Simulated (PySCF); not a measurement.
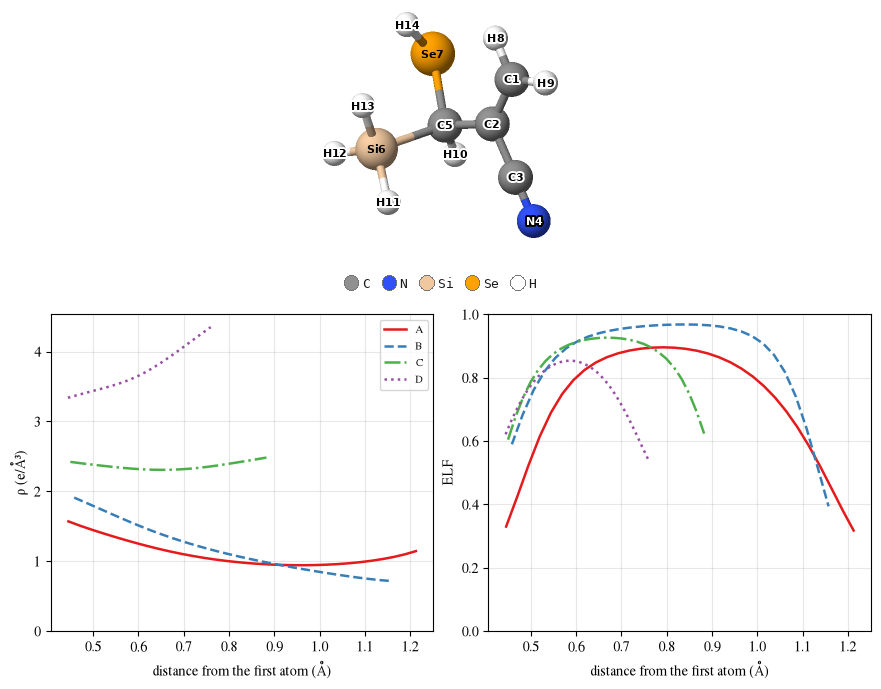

Figure. C$_{4}$H$_{7}$NSeSi. Total electron density and electron localisation function along straight lines between neighbouring atoms. The curves leave out the atomic cores. The structure is drawn too.

Geometry: GFN2-xTB.

Theory: PySCF, CAM-B3LYP/def2-SVPD, SCF density, gas phase.

```xyz
14

C    -1.7949   -0.5300    0.5930
C    -0.9629    0.3710    0.0731
C    -1.1381    1.7461    0.3694
N    -1.2634    2.8648    0.5858
C     0.2250    0.1029   -0.7877
Si    1.8548    0.1122    0.2436
Se    0.1029   -1.5675   -1.8429
H    -1.6923   -1.5805    0.3732
H    -2.6097   -0.2398    1.2339
H     0.2975    0.8790   -1.5567
H     1.9023    1.3804    0.9657
H     2.9573   -0.0437   -0.6987
H     1.7583   -1.0231    1.1642
H     0.3626   -2.4725   -0.7381
```

**Which curve belongs to which contact (C–C, C–N, C–Se and C–Si)? The first atom named is at distance zero.**

Curve A: C–Se (1.98 Å): the density is about 0.95 e/Å³ at the midpoint; the ELF peaks at about 0.90 between the atoms (a covalent bond). Curve B: C–Si (1.93 Å): ρ at the midpoint is about 0.89 e/Å³; the ELF peaks at about 0.95 between the atoms (localised, covalent bonding). Curve C: C–C (1.33 Å): the density is about 2.3 e/Å³ at the midpoint; the ELF peaks at about 0.95 between the atoms: a multiple bond. Curve D: C–N (1.15 Å): the density is about 3.6 e/Å³ at the midpoint; the ELF peaks at about 0.85 between the atoms (a short, multiple covalent bond).

Run time: the TDDFT CAM-B3LYP/def2-SVPD run behind this (14 atoms in its input) needed 2 min of wall time on one thread of Arm Neoverse N1, with a peak memory of 1 GiB. The host was shared with other jobs, which can slow a run.
